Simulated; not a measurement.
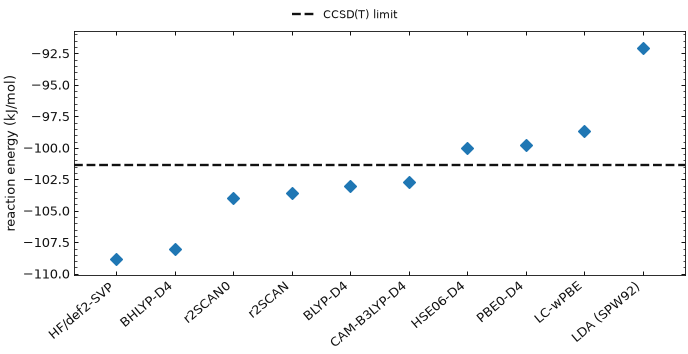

Electronic reaction energy of CH₆AlFSi (C[SiH2][AlH][F]) + HCl (Cl) → AlSiH₃ClF ([F][AlH][SiH2]Cl) + CH₄ (C) (SMILES in brackets) at several levels (functionals in def2-TZVPP unless a basis is named), isolated molecules at PBE0-D4 triple-zeta geometries, minima by their frequencies, no zero-point or thermal terms. The line is frozen-core CCSD(T) at the basis limit (MP2 extrapolated from triple and quadruple zeta, plus CCSD(T) less MP2 in a smaller set). No dispersion term is added to r2SCAN0, r2SCAN and LC-wPBE. The distance of HF/def2-SVP to the limit includes basis error. The limit lies 4.3 kJ/mol from CCSD(T)/def2-TZVPP, so the line itself is uncertain by a part of that.

Which level comes closest to the line (CCSD(T) limit), and which misses most?

Answer. Closest HSE06-D4 (−100.0 kJ/mol) and CAM-B3LYP-D4 (−102.7 kJ/mol), against −101.4 kJ/mol; farthest LDA (SPW92) (−92.1 kJ/mol).

Give the values.

Answer.
```tsv
level	kJ/mol	less CCSD(T) limit
HF/def2-SVP	−108.8	−7.4
BHLYP-D4	−108.0	−6.7
r2SCAN0	−104.0	−2.6
r2SCAN	−103.6	−2.2
BLYP-D4	−103.0	−1.7
CAM-B3LYP-D4	−102.7	−1.4
HSE06-D4	−100.0	1.4
PBE0-D4	−99.8	1.6
LC-wPBE	−98.6	2.7
LDA (SPW92)	−92.1	9.3
CCSD(T) limit	−101.4	0.0
```

Caveats: one conformer of each flexible molecule.
